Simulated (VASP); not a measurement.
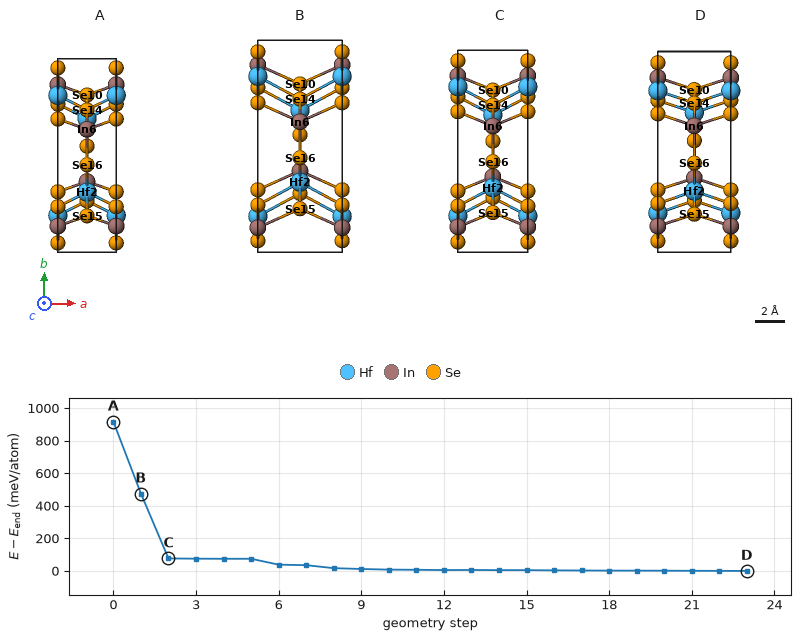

Frames of a relaxation of a crystal of HfIn2Se5 (a generated structure, set up in Cmcm), marked on the history of the run. Style: ball-and-stick. Shown: the conventional cell (2 times the calculation's cell), along the c axis. Lengths and directions refer to the drawn axes.

The run lets cell and atoms move.

Level of theory: Kohn-Sham DFT of a periodic cell, PBE, VASP PAW PBE potentials, recommended in VASP 6.6.1.

Input file:
```
SYSTEM = HfIn2Se5
PREC = Normal
ENCUT = 520
EDIFF = 1E-4
ISMEAR = 0
SIGMA = 0.15
LREAL = Auto
LASPH = .TRUE.
NELM = 60
ALGO = Fast
ISIF = 3
LWAVE = .FALSE.
LCHARG = .FALSE.
GGA = PE
IBRION = 2
NSW = 24
EDIFFG = -0.08
KPAR = 2
```

Command:
```bash
cat potpaw_PBE.64/Hf_pv/POTCAR potpaw_PBE.64/In_d/POTCAR potpaw_PBE.64/Se/POTCAR > POTCAR
mpirun -np 2 vasp_std > vasp.out
```

Question: What happens along the run?

Answer: The relaxation stopped without meeting its thresholds, so the last structure isn't shown to be converged. The largest moves relative to the cell, 0.21 Å, are those of Se atoms. Largest moves by element: Se 0.21 Å, Hf 0.08 Å, In 0.07 Å. Cell: a 4.100 → 5.124 Å (+25.0 %), b 13.600 → 14.097 Å (+3.7 %), c 14.400 → 13.330 Å (−7.4 %). Volume +19.9 %. Among the contacts that change: In–Se 2.174 → 2.713 Å, Se–Se 3.333 → 3.833 Å, Hf–Se 2.290 → 2.706 Å, Hf–Se 3.078 → 2.723 Å. Among the angles between lasting bonds that change: Hf–Se–Hf 127.1° → 142.4°, Se–Hf–Se 127.1° → 142.4°, In–Se–In 125.9° → 115.1°. The space group stays Cmcm (No. 63). Over 23 geometry steps the energy falls by 917 meV per atom. The largest force component goes from 5.7 to 0.096 eV/Å. The pressure goes from 24.24 to −0.07 GPa. The volume changes by over a tenth within one run on a fixed set of plane waves, so the end point should be relaxed again from the new cell. From step 0 to 1: Hf and In atoms move most (0.30 Å), volume +59.8 %, energy −442 meV per atom. From step 1 to 2: Hf and In atoms move most (0.14 Å), volume −21.4 %, energy −399 meV per atom. From step 2 to 23: Hf and Se atoms move most (0.22 Å), volume −4.5 %, energy −76.9 meV per atom.

```tsv
step	E − E(0), meV/atom	largest force component, eV/Å	pressure, GPa	volume, Å³/atom
0	0.00	5.6756	24.24	25.092
1	-441.93	2.1252	-6.02	40.094
2	-840.48	1.0185	-2.38	31.504
3	-842.01	1.0425	-2.01	31.297
4	-842.69	1.0627	-1.45	31.028
5	-842.58	1.0562	-1.78	31.151
6	-878.82	1.0728	-0.08	30.048
7	-881.87	1.5124	1.11	29.571
8	-900.27	0.8267	0.44	29.853
9	-905.34	0.3222	0.18	30.107
10	-909.21	0.2597	-0.20	30.294
11	-910.21	0.1991	-0.81	30.525
12	-912.02	0.2209	-0.66	30.272
13	-911.34	0.3772	0.54	29.752
14	-912.48	0.2375	0.19	30.021
15	-912.47	0.2250	-0.16	30.104
16	-913.78	0.1507	0.07	30.002
17	-914.57	0.1472	0.48	29.830
18	-915.40	0.1064	-0.01	30.063
19	-915.47	0.0935	-0.13	30.151
20	-915.95	0.0903	-0.10	30.145
21	-916.49	0.1436	-0.01	30.124
22	-916.86	0.1013	-0.06	30.115
23	-917.35	0.0964	-0.07	30.087
```

Timing: the PBE cell relaxation behind this (16 atoms in its input) lasted 54 min of wall time on 2 MPI ranks of Intel Xeon Platinum 8375C (Ice Lake). The host was shared, so the time is rough.
